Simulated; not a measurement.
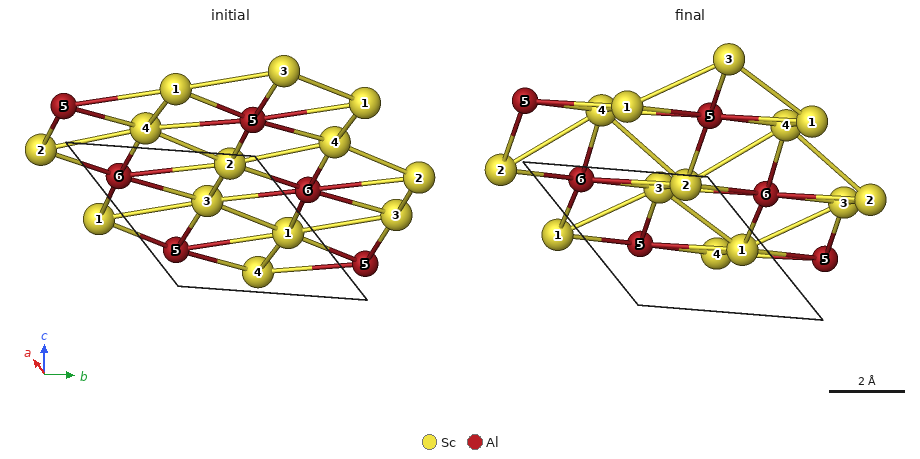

The structure of a free-standing layer of Sc2Al (a generated structure, set up in P1) (coarse preliminary run) before (left) and after (right) a relaxation, at one scale.

Style: ball-and-stick. Shown: the cell of the calculation, outlined in the plane, without the vacuum, from a free direction.

The calculation used an electronic-structure code, DFT PBE, scalar-relativistic, plane waves, PAW. (plane-wave cutoff 420 eV; k-point mesh 6 × 6 × 1; occupations gaussian; smearing width 0.2 eV; no spin polarisation; cell and atoms relaxed; force threshold 0.025 eV/Å; at most 60 steps)

Describe what moved and what it gained.

The run failed before the relaxation converged. The energy falls by 165 meV per atom in 3 geometry steps. Largest force component: 0.89 eV/Å at the start, 0.46 eV/Å at the end. The atom that moves furthest relative to the cell and the layer's centre is Sc2 (0.56 Å at 8° to the normal (−c side)). Largest moves by element: Sc 0.56 Å, Al 0.19 Å. In the plane the drawn cell goes a 9.955 → 9.941 Å (−0.1 %), b 5.137 → 5.037 Å (−2.0 %). Near-neighbour distances that change, for instance: Sc2–Sc4 2.802 → 3.205 Å, Sc4–Al6 2.749 → 2.989 Å, Sc2–Sc4 (another image) 2.904 → 3.135 Å, Sc3–Al6 3.049 → 2.824 Å. Bond angles that change, for instance: Sc3–Sc2–Al5 174.4° → 142.8°, Sc4–Sc2–Al6 171.1° → 142.5°, Sc1–Sc4–Al6 172.4° → 143.9°.

The PBE cell relaxation behind this (6 atoms in its input) lasted 5.9 min of wall time on one thread of Arm Neoverse V1, with a peak memory of 1.1 GiB. The command was `dft run input.yaml --threads 1 --pin off --max-ram 2048MiB --backend cpu --events-out ev --progress --plain --runs-dir out`. The host was shared, and the program was a development build.
